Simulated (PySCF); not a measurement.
C6H5FOS

```xyz
14

C    -2.5350    0.1172    0.2111
C    -1.0622    0.0219    0.0492
C    -0.3691   -0.6527   -0.9216
C     1.0191   -0.5417   -0.7892
C     1.3861    0.2255    0.2930
C     2.7036    0.5647    0.7508
O     3.0468    1.2219    1.6770
F     3.6618    0.0029   -0.0626
S    -0.0009    0.8150    1.1552
H    -3.0368   -0.4422   -0.5745
H    -2.8398   -0.2817    1.1779
H    -2.8581    1.1566    0.1655
H    -0.8511   -1.2100   -1.7048
H     1.7348   -0.9979   -1.4492
```

Geometry: GFN2-xTB.

All numbers below come from PBE0/pcSseg-1, SCF density, gas phase, non-relativistic (PySCF 2.14.0).

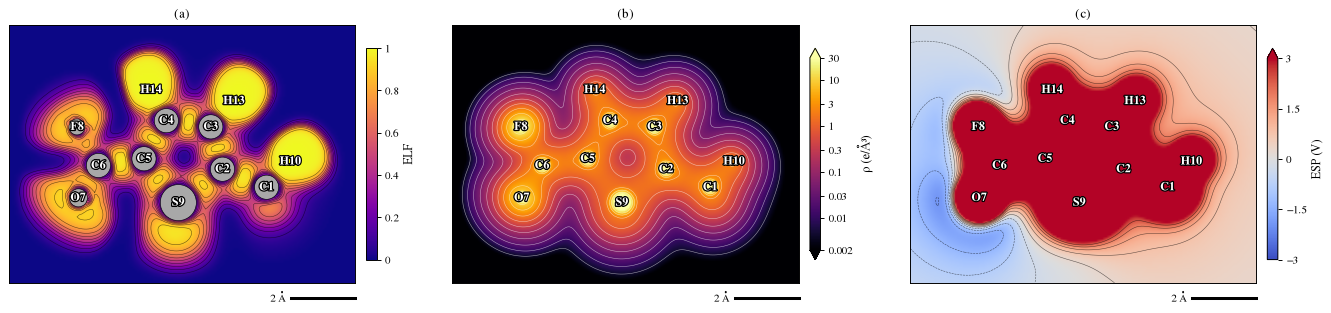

Figure 1. (a) ELF; (b) electron density; (c) molecular electrostatic potential on the plane of atoms C3, C2 and S9. Grey discs cover the atomic cores in the ELF map.

Read the bonding off the picture.

Answer.
- Atoms in the plane: C, O, F, S and H.
- C–O (1.19 Å): ρ at the midpoint is about 3.5 e/Å³; the ELF peaks at about 0.85 between the atoms: a multiple bond.
- C–C (1.37 Å): ρ at the midpoint is about 2.1 e/Å³; the ELF peaks at about 0.95 between the atoms (localised, covalent bonding).
- C–F (1.38 Å): ρ at the midpoint is about 2.1 e/Å³, with its minimum of 1.7 e/Å³ about 0.5 Å from C; the ELF peaks at about 0.80 between the atoms, as expected for a shared but strongly polarised pair.
- C–S (1.73 Å): the density is about 1.4 e/Å³ at the midpoint; the ELF peaks at about 0.90 between the atoms: localised, covalent bonding.
- C–H (1.08 Å): ρ is about 2.1 e/Å³ halfway; the ELF climbs to about 1 towards the hydrogen, as it does in any bond to H: an ordinary covalent bond to hydrogen.
- The ELF also peaks beside S9, O7 and F8, away from the bonds: lone-pair regions.
- In this plane, outside the dense part of the molecule, the potential is most negative (−1.9 V) near O7.

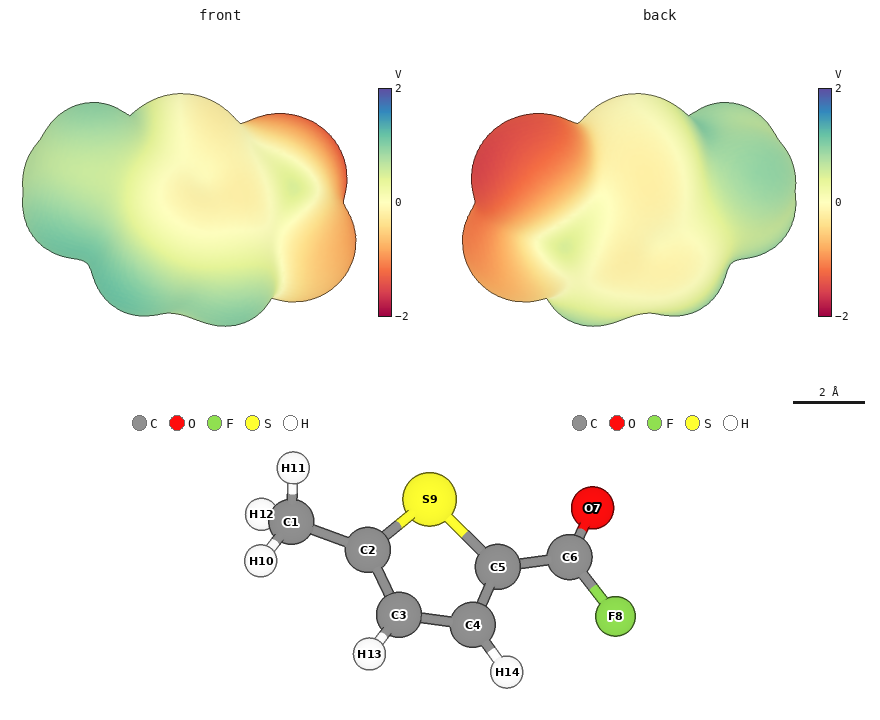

Figure 2. The electrostatic potential painted on the density surface at 0.001 e/bohr³, seen from the front and from behind; red is negative and blue positive. The bare structure is drawn below in the same view.

Describe the electrostatic potential map.

Answer. The most negative region (about −1.5 V) lies over O7, the most positive (about +1.1 V) over H10 and H13. O7 is a likely acceptor of a hydrogen bond.

How polar is the molecule by this calculation?

Answer. Its dipole moment is 5.27 D.

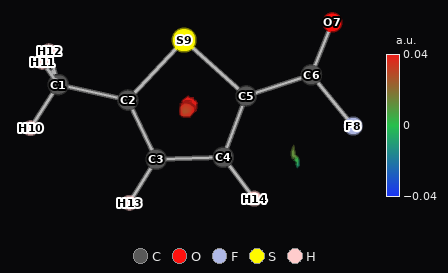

Figure 3. Non-covalent interaction (NCI) plot: the surface where the reduced density gradient is 0.5, for densities under 0.05 a.u., coloured by sign(λ₂)ρ; seen at an oblique angle.

Identify the weak interactions.

Answer. Between C4 and H14 on one side and F8 and C6 on the other: a weak contact, attractive (blue-green) on one side and crowded (olive to red) on the other; inside the ring or cage of C2, C3, C4, C5 and S9: steric crowding (red).

Time and hardware: the PBE0/pcSseg-1 NMR shielding run behind this (14 atoms in its input) took 33 s (wall time) on one thread of Arm Neoverse V1, with a peak memory of 0.76 GiB. The host was shared with other jobs, which can slow a run.
